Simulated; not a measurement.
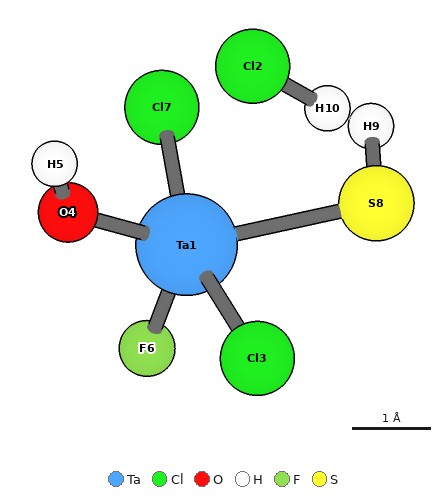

The input geometry (ball-and-stick view, seen at a tilt; atoms are numbered from 1 in the order of the input). Sticks mark near contacts. Bond lengths as drawn: Cl–H 1.37 Å, Cl–Ta 2.35 Å, F–Ta 1.86 Å, H–O 0.98 Å, H–S 1.36 Å, O–Ta 1.88 Å and S–Ta 2.51 Å.

# TaH3SCl3OF: molecular dynamics (part 1 of 3)

System: TaH3SCl3OF.
Method: RKS PBE/def2-SVP.

It belongs to a series of runs on one base structure; here: dynamics from the highest image of the converged band. Figures and captions count atoms from 1; the log counts them from 0 in places.

## Input file
```yaml
crystal:
  periodic: [false, false, false]
  atoms:
    - { symbol: Ta, position_ang: [-0.379008, -0.29911, 0.191024] }
    - { symbol: Cl, position_ang: [2.533989, -1.430406, -0.658318] }
    - { symbol: Cl, position_ang: [0.860313, 1.196171, 1.507759] }
    - { symbol: O, position_ang: [0.08717, 0.510245, -1.442149] }
    - { symbol: H, position_ang: [0.86314, 0.446136, -2.030128] }
    - { symbol: F, position_ang: [-2.044502, 0.382336, 0.668855] }
    - { symbol: Cl, position_ang: [-1.238766, -2.245548, -0.809807] }
    - { symbol: S, position_ang: [0.509812, -1.846971, 1.951628] }
    - { symbol: H, position_ang: [-0.002463, -3.024805, 1.490269] }
    - { symbol: H, position_ang: [2.006714, -1.802448, 0.547167] }
basis:
  gaussian: { orbitals: def2-SVP }
hamiltonian:
  xc: pbe
md:
  timestep: 0.5
  n_steps: 200
  ensemble: nve
  temperature: 100.0
  initial_velocities: maxwell_boltzmann
  seed: 5346
```

Launched with:
```bash
dft run input.yaml --threads 4 --pin off --max-ram 5120MiB --backend cpu --events-out ev --progress --plain --runs-dir out
```

## Log
```
Engine: dft, aarch64-unknown-linux-gnu
Functional definition: PBE
  parameter kappa = 0.804
  parameter beta = 0.06672455060314922
  exchange = pbe_x(kappa = kappa, mu = beta*pi^2/3)
  correlation = pbe_c(beta = beta)
1559 factors; their error is unknown
mean field evaluation 1: about -54724.7659 eV, gradient 6.8e1 eV
mean field evaluation 2: about -54533.8996 eV, gradient 2.6e2 eV
mean field evaluation 4: about -54732.1825 eV, gradient 2.3e1 eV
mean field evaluation 8: about -54733.3739 eV, gradient 3.1e-1 eV
mean field evaluation 16: about -54733.2839 eV, gradient 2.2e-3 eV
mean field -54733.28394584 eV, -2011.4110854573 hartree, gradient 5.7e-5 eV, S^2 0.000000; 0 other end points of the search recorded, 0 dependent functions left out
the calculation of the forces begins
reference -54733.28400874 eV, -2011.4110877688 hartree; 50, 50 occupied and 97, 97 virtual orbitals, 1559 factors
md step     0: t =     0.00 fs  T =   100.0 K  F+E_penalty+E_count = -54733.28394584 eV  E_kin = 0.103408 eV  conserved = -54733.18053784 eV  (33 SCF iters)
these checks for a lower state are left out or cut short: starts, cluster_reference, orbital_swaps, neighbouring_geometries, increment
1559 factors; their error is unknown
mean field -54733.28368863 eV, -2011.4110760051 hartree, gradient 1.6e-5 eV, S^2 0.000000; 0 other end points of the search recorded, 0 dependent functions left out
the calculation of the forces begins
reference -54733.28375154 eV, -2011.4110783169 hartree; 50, 50 occupied and 97, 97 virtual orbitals, 1559 factors
md step     1: t =     0.50 fs  T =    99.8 K  F+E_penalty+E_count = -54733.28368863 eV  E_kin = 0.103151 eV  conserved = -54733.18053801 eV  (33 SCF iters)
[... from here on the SCF iterations and repeated set-up lines of each step are left out, up to the last step ...]
md step     2: t =     1.00 fs  T =    99.0 K  F+E_penalty+E_count = -54733.28292708 eV  E_kin = 0.102390 eV  conserved = -54733.18053700 eV  (33 SCF iters)
md step     3: t =     1.50 fs  T =    97.8 K  F+E_penalty+E_count = -54733.28168066 eV  E_kin = 0.101145 eV  conserved = -54733.18053546 eV  (33 SCF iters)
md step     4: t =     2.00 fs  T =    96.2 K  F+E_penalty+E_count = -54733.27997787 eV  E_kin = 0.099444 eV  conserved = -54733.18053403 eV  (33 SCF iters)
md step     5: t =     2.50 fs  T =    94.1 K  F+E_penalty+E_count = -54733.27784592 eV  E_kin = 0.097313 eV  conserved = -54733.18053312 eV  (33 SCF iters)
md step     6: t =     3.00 fs  T =    91.6 K  F+E_penalty+E_count = -54733.27530483 eV  E_kin = 0.094772 eV  conserved = -54733.18053255 eV  (33 SCF iters)
md step     7: t =     3.50 fs  T =    88.8 K  F+E_penalty+E_count = -54733.27236950 eV  E_kin = 0.091838 eV  conserved = -54733.18053175 eV  (33 SCF iters)
md step     8: t =     4.00 fs  T =    85.6 K  F+E_penalty+E_count = -54733.26905841 eV  E_kin = 0.088528 eV  conserved = -54733.18053001 eV  (33 SCF iters)
md step     9: t =     4.50 fs  T =    82.1 K  F+E_penalty+E_count = -54733.26540468 eV  E_kin = 0.084878 eV  conserved = -54733.18052694 eV  (33 SCF iters)
md step    10: t =     5.00 fs  T =    78.3 K  F+E_penalty+E_count = -54733.26146295 eV  E_kin = 0.080941 eV  conserved = -54733.18052231 eV  (33 SCF iters)
md step    11: t =     5.50 fs  T =    74.3 K  F+E_penalty+E_count = -54733.25730997 eV  E_kin = 0.076793 eV  conserved = -54733.18051678 eV  (33 SCF iters)
md step    12: t =     6.00 fs  T =    70.1 K  F+E_penalty+E_count = -54733.25303598 eV  E_kin = 0.072525 eV  conserved = -54733.18051117 eV  (33 SCF iters)
md step    13: t =     6.50 fs  T =    66.0 K  F+E_penalty+E_count = -54733.24873210 eV  E_kin = 0.068226 eV  conserved = -54733.18050622 eV  (33 SCF iters)
md step    14: t =     7.00 fs  T =    61.9 K  F+E_penalty+E_count = -54733.24447812 eV  E_kin = 0.063976 eV  conserved = -54733.18050250 eV  (33 SCF iters)
md step    15: t =     7.50 fs  T =    57.9 K  F+E_penalty+E_count = -54733.24033505 eV  E_kin = 0.059835 eV  conserved = -54733.18049981 eV  (32 SCF iters)
md step    16: t =     8.00 fs  T =    54.0 K  F+E_penalty+E_count = -54733.23634588 eV  E_kin = 0.055848 eV  conserved = -54733.18049785 eV  (33 SCF iters)
md step    17: t =     8.50 fs  T =    50.3 K  F+E_penalty+E_count = -54733.23254178 eV  E_kin = 0.052046 eV  conserved = -54733.18049581 eV  (34 SCF iters)
md step    18: t =     9.00 fs  T =    46.9 K  F+E_penalty+E_count = -54733.22895240 eV  E_kin = 0.048459 eV  conserved = -54733.18049360 eV  (34 SCF iters)
md step    19: t =     9.50 fs  T =    43.6 K  F+E_penalty+E_count = -54733.22561193 eV  E_kin = 0.045121 eV  conserved = -54733.18049110 eV  (34 SCF iters)
md step    20: t =    10.00 fs  T =    40.7 K  F+E_penalty+E_count = -54733.22256043 eV  E_kin = 0.042072 eV  conserved = -54733.18048847 eV  (34 SCF iters)
md step    21: t =    10.50 fs  T =    38.1 K  F+E_penalty+E_count = -54733.21983853 eV  E_kin = 0.039352 eV  conserved = -54733.18048643 eV  (34 SCF iters)
md step    22: t =    11.00 fs  T =    35.8 K  F+E_penalty+E_count = -54733.21747766 eV  E_kin = 0.036992 eV  conserved = -54733.18048548 eV  (33 SCF iters)
md step    23: t =    11.50 fs  T =    33.9 K  F+E_penalty+E_count = -54733.21549250 eV  E_kin = 0.035007 eV  conserved = -54733.18048570 eV  (34 SCF iters)
md step    24: t =    12.00 fs  T =    32.3 K  F+E_penalty+E_count = -54733.21387981 eV  E_kin = 0.033393 eV  conserved = -54733.18048657 eV  (34 SCF iters)
md step    25: t =    12.50 fs  T =    31.1 K  F+E_penalty+E_count = -54733.21262573 eV  E_kin = 0.032138 eV  conserved = -54733.18048740 eV  (34 SCF iters)
md step    26: t =    13.00 fs  T =    30.2 K  F+E_penalty+E_count = -54733.21171794 eV  E_kin = 0.031231 eV  conserved = -54733.18048735 eV  (34 SCF iters)
md step    27: t =    13.50 fs  T =    29.7 K  F+E_penalty+E_count = -54733.21115783 eV  E_kin = 0.030672 eV  conserved = -54733.18048605 eV  (35 SCF iters)
md step    28: t =    14.00 fs  T =    29.5 K  F+E_penalty+E_count = -54733.21096600 eV  E_kin = 0.030482 eV  conserved = -54733.18048376 eV  (33 SCF iters)
md step    29: t =    14.50 fs  T =    29.7 K  F+E_penalty+E_count = -54733.21117812 eV  E_kin = 0.030697 eV  conserved = -54733.18048129 eV  (34 SCF iters)
md step    30: t =    15.00 fs  T =    30.3 K  F+E_penalty+E_count = -54733.21183233 eV  E_kin = 0.031353 eV  conserved = -54733.18047971 eV  (34 SCF iters)
md step    31: t =    15.50 fs  T =    31.4 K  F+E_penalty+E_count = -54733.21295264 eV  E_kin = 0.032473 eV  conserved = -54733.18047991 eV  (34 SCF iters)
md step    32: t =    16.00 fs  T =    32.9 K  F+E_penalty+E_count = -54733.21453491 eV  E_kin = 0.034053 eV  conserved = -54733.18048233 eV  (34 SCF iters)
md step    33: t =    16.50 fs  T =    34.9 K  F+E_penalty+E_count = -54733.21654024 eV  E_kin = 0.036053 eV  conserved = -54733.18048678 eV  (35 SCF iters)
md step    34: t =    17.00 fs  T =    37.1 K  F+E_penalty+E_count = -54733.21889812 eV  E_kin = 0.038406 eV  conserved = -54733.18049254 eV  (35 SCF iters)
md step    35: t =    17.50 fs  T =    39.7 K  F+E_penalty+E_count = -54733.22151751 eV  E_kin = 0.041019 eV  conserved = -54733.18049871 eV  (34 SCF iters)
md step    36: t =    18.00 fs  T =    42.4 K  F+E_penalty+E_count = -54733.22430130 eV  E_kin = 0.043797 eV  conserved = -54733.18050450 eV  (34 SCF iters)
md step    37: t =    18.50 fs  T =    45.1 K  F+E_penalty+E_count = -54733.22715853 eV  E_kin = 0.046649 eV  conserved = -54733.18050955 eV  (33 SCF iters)
md step    38: t =    19.00 fs  T =    47.9 K  F+E_penalty+E_count = -54733.23001021 eV  E_kin = 0.049496 eV  conserved = -54733.18051393 eV  (33 SCF iters)
md step    39: t =    19.50 fs  T =    50.5 K  F+E_penalty+E_count = -54733.23278843 eV  E_kin = 0.052270 eV  conserved = -54733.18051797 eV  (33 SCF iters)
md step    40: t =    20.00 fs  T =    53.1 K  F+E_penalty+E_count = -54733.23543141 eV  E_kin = 0.054909 eV  conserved = -54733.18052193 eV  (34 SCF iters)
md step    41: t =    20.50 fs  T =    55.5 K  F+E_penalty+E_count = -54733.23787986 eV  E_kin = 0.057354 eV  conserved = -54733.18052568 eV  (34 SCF iters)
md step    42: t =    21.00 fs  T =    57.6 K  F+E_penalty+E_count = -54733.24007857 eV  E_kin = 0.059550 eV  conserved = -54733.18052863 eV  (33 SCF iters)
md step    43: t =    21.50 fs  T =    59.4 K  F+E_penalty+E_count = -54733.24198416 eV  E_kin = 0.061454 eV  conserved = -54733.18053033 eV  (32 SCF iters)
md step    44: t =    22.00 fs  T =    61.0 K  F+E_penalty+E_count = -54733.24357448 eV  E_kin = 0.063044 eV  conserved = -54733.18053019 eV  (34 SCF iters)
md step    45: t =    22.50 fs  T =    62.2 K  F+E_penalty+E_count = -54733.24485630 eV  E_kin = 0.064328 eV  conserved = -54733.18052820 eV  (34 SCF iters)
md step    46: t =    23.00 fs  T =    63.2 K  F+E_penalty+E_count = -54733.24586510 eV  E_kin = 0.065340 eV  conserved = -54733.18052489 eV  (33 SCF iters)
md step    47: t =    23.50 fs  T =    64.0 K  F+E_penalty+E_count = -54733.24665621 eV  E_kin = 0.066135 eV  conserved = -54733.18052115 eV  (33 SCF iters)
md step    48: t =    24.00 fs  T =    64.6 K  F+E_penalty+E_count = -54733.24729003 eV  E_kin = 0.066772 eV  conserved = -54733.18051811 eV  (33 SCF iters)
md step    49: t =    24.50 fs  T =    65.1 K  F+E_penalty+E_count = -54733.24781541 eV  E_kin = 0.067299 eV  conserved = -54733.18051647 eV  (33 SCF iters)
md step    50: t =    25.00 fs  T =    65.5 K  F+E_penalty+E_count = -54733.24825801 eV  E_kin = 0.067742 eV  conserved = -54733.18051647 eV  (33 SCF iters)
md step    51: t =    25.50 fs  T =    65.9 K  F+E_penalty+E_count = -54733.24861617 eV  E_kin = 0.068098 eV  conserved = -54733.18051783 eV  (33 SCF iters)
md step    52: t =    26.00 fs  T =    66.1 K  F+E_penalty+E_count = -54733.24886518 eV  E_kin = 0.068345 eV  conserved = -54733.18051995 eV  (33 SCF iters)
md step    53: t =    26.50 fs  T =    66.2 K  F+E_penalty+E_count = -54733.24896711 eV  E_kin = 0.068445 eV  conserved = -54733.18052213 eV  (33 SCF iters)
md step    54: t =    27.00 fs  T =    66.1 K  F+E_penalty+E_count = -54733.24888158 eV  E_kin = 0.068358 eV  conserved = -54733.18052393 eV  (33 SCF iters)
md step    55: t =    27.50 fs  T =    65.8 K  F+E_penalty+E_count = -54733.24857305 eV  E_kin = 0.068048 eV  conserved = -54733.18052526 eV  (33 SCF iters)
md step    56: t =    28.00 fs  T =    65.3 K  F+E_penalty+E_count = -54733.24801276 eV  E_kin = 0.067486 eV  conserved = -54733.18052628 eV  (33 SCF iters)
md step    57: t =    28.50 fs  T =    64.5 K  F+E_penalty+E_count = -54733.24717672 eV  E_kin = 0.066650 eV  conserved = -54733.18052710 eV  (33 SCF iters)
md step    58: t =    29.00 fs  T =    63.4 K  F+E_penalty+E_count = -54733.24604417 eV  E_kin = 0.065517 eV  conserved = -54733.18052759 eV  (33 SCF iters)
md step    59: t =    29.50 fs  T =    62.0 K  F+E_penalty+E_count = -54733.24460023 eV  E_kin = 0.064073 eV  conserved = -54733.18052718 eV  (33 SCF iters)
md step    60: t =    30.00 fs  T =    60.3 K  F+E_penalty+E_count = -54733.24284490 eV  E_kin = 0.062320 eV  conserved = -54733.18052512 eV  (32 SCF iters)
md step    61: t =    30.50 fs  T =    58.3 K  F+E_penalty+E_count = -54733.24080491 eV  E_kin = 0.060284 eV  conserved = -54733.18052075 eV  (34 SCF iters)
md step    62: t =    31.00 fs  T =    56.1 K  F+E_penalty+E_count = -54733.23854290 eV  E_kin = 0.058029 eV  conserved = -54733.18051416 eV  (32 SCF iters)
md step    63: t =    31.50 fs  T =    53.8 K  F+E_penalty+E_count = -54733.23615657 eV  E_kin = 0.055650 eV  conserved = -54733.18050617 eV  (33 SCF iters)
md step    64: t =    32.00 fs  T =    51.5 K  F+E_penalty+E_count = -54733.23376556 eV  E_kin = 0.053267 eV  conserved = -54733.18049849 eV  (33 SCF iters)
md step    65: t =    32.50 fs  T =    49.3 K  F+E_penalty+E_count = -54733.23148681 eV  E_kin = 0.050994 eV  conserved = -54733.18049270 eV  (33 SCF iters)
md step    66: t =    33.00 fs  T =    47.3 K  F+E_penalty+E_count = -54733.22940811 eV  E_kin = 0.048918 eV  conserved = -54733.18049031 eV  (33 SCF iters)
md step    67: t =    33.50 fs  T =    45.5 K  F+E_penalty+E_count = -54733.22756646 eV  E_kin = 0.047075 eV  conserved = -54733.18049164 eV  (32 SCF iters)
md step    68: t =    34.00 fs  T =    43.9 K  F+E_penalty+E_count = -54733.22594160 eV  E_kin = 0.045446 eV  conserved = -54733.18049607 eV  (32 SCF iters)
md step    69: t =    34.50 fs  T =    42.5 K  F+E_penalty+E_count = -54733.22446619 eV  E_kin = 0.043964 eV  conserved = -54733.18050201 eV  (34 SCF iters)
md step    70: t =    35.00 fs  T =    41.1 K  F+E_penalty+E_count = -54733.22305035 eV  E_kin = 0.042543 eV  conserved = -54733.18050748 eV  (34 SCF iters)
md step    71: t =    35.50 fs  T =    39.7 K  F+E_penalty+E_count = -54733.22161218 eV  E_kin = 0.041102 eV  conserved = -54733.18051060 eV  (33 SCF iters)
md step    72: t =    36.00 fs  T =    38.3 K  F+E_penalty+E_count = -54733.22010497 eV  E_kin = 0.039594 eV  conserved = -54733.18051073 eV  (34 SCF iters)
md step    73: t =    36.50 fs  T =    36.8 K  F+E_penalty+E_count = -54733.21853051 eV  E_kin = 0.038023 eV  conserved = -54733.18050781 eV  (34 SCF iters)
md step    74: t =    37.00 fs  T =    35.2 K  F+E_penalty+E_count = -54733.21693803 eV  E_kin = 0.036435 eV  conserved = -54733.18050282 eV  (34 SCF iters)
md step    75: t =    37.50 fs  T =    33.8 K  F+E_penalty+E_count = -54733.21540892 eV  E_kin = 0.034912 eV  conserved = -54733.18049716 eV  (34 SCF iters)
md step    76: t =    38.00 fs  T =    32.4 K  F+E_penalty+E_count = -54733.21403505 eV  E_kin = 0.033543 eV  conserved = -54733.18049209 eV  (34 SCF iters)
md step    77: t =    38.50 fs  T =    31.3 K  F+E_penalty+E_count = -54733.21289866 eV  E_kin = 0.032410 eV  conserved = -54733.18048844 eV  (34 SCF iters)
md step    78: t =    39.00 fs  T =    30.5 K  F+E_penalty+E_count = -54733.21205908 eV  E_kin = 0.031573 eV  conserved = -54733.18048652 eV  (33 SCF iters)
md step    79: t =    39.50 fs  T =    30.0 K  F+E_penalty+E_count = -54733.21154755 eV  E_kin = 0.031061 eV  conserved = -54733.18048631 eV  (33 SCF iters)
md step    80: t =    40.00 fs  T =    29.9 K  F+E_penalty+E_count = -54733.21136749 eV  E_kin = 0.030880 eV  conserved = -54733.18048768 eV  (32 SCF iters)
md step    81: t =    40.50 fs  T =    30.0 K  F+E_penalty+E_count = -54733.21149635 eV  E_kin = 0.031006 eV  conserved = -54733.18049057 eV  (33 SCF iters)
md step    82: t =    41.00 fs  T =    30.4 K  F+E_penalty+E_count = -54733.21188709 eV  E_kin = 0.031392 eV  conserved = -54733.18049492 eV  (34 SCF iters)
md step    83: t =    41.50 fs  T =    30.9 K  F+E_penalty+E_count = -54733.21246955 eV  E_kin = 0.031969 eV  conserved = -54733.18050045 eV  (33 SCF iters)
md step    84: t =    42.00 fs  T =    31.6 K  F+E_penalty+E_count = -54733.21315506 eV  E_kin = 0.032649 eV  conserved = -54733.18050655 eV  (33 SCF iters)
md step    85: t =    42.50 fs  T =    32.2 K  F+E_penalty+E_count = -54733.21384688 eV  E_kin = 0.033335 eV  conserved = -54733.18051229 eV  (33 SCF iters)
md step    86: t =    43.00 fs  T =    32.8 K  F+E_penalty+E_count = -54733.21445678 eV  E_kin = 0.033941 eV  conserved = -54733.18051599 eV  (33 SCF iters)
md step    87: t =    43.50 fs  T =    33.3 K  F+E_penalty+E_count = -54733.21492701 eV  E_kin = 0.034410 eV  conserved = -54733.18051660 eV  (33 SCF iters)
md step    88: t =    44.00 fs  T =    33.6 K  F+E_penalty+E_count = -54733.21524830 eV  E_kin = 0.034735 eV  conserved = -54733.18051357 eV  (33 SCF iters)
md step    89: t =    44.50 fs  T =    33.8 K  F+E_penalty+E_count = -54733.21546836 eV  E_kin = 0.034961 eV  conserved = -54733.18050737 eV  (33 SCF iters)
```

Run time: the PBE/def2-SVP dynamics run behind this (10 atoms in its input) needed 9.2 min of wall time on 4 threads of Arm Neoverse V1, with a peak memory of 0.24 GiB. The host was shared, so the time is rough. The program was a development build.
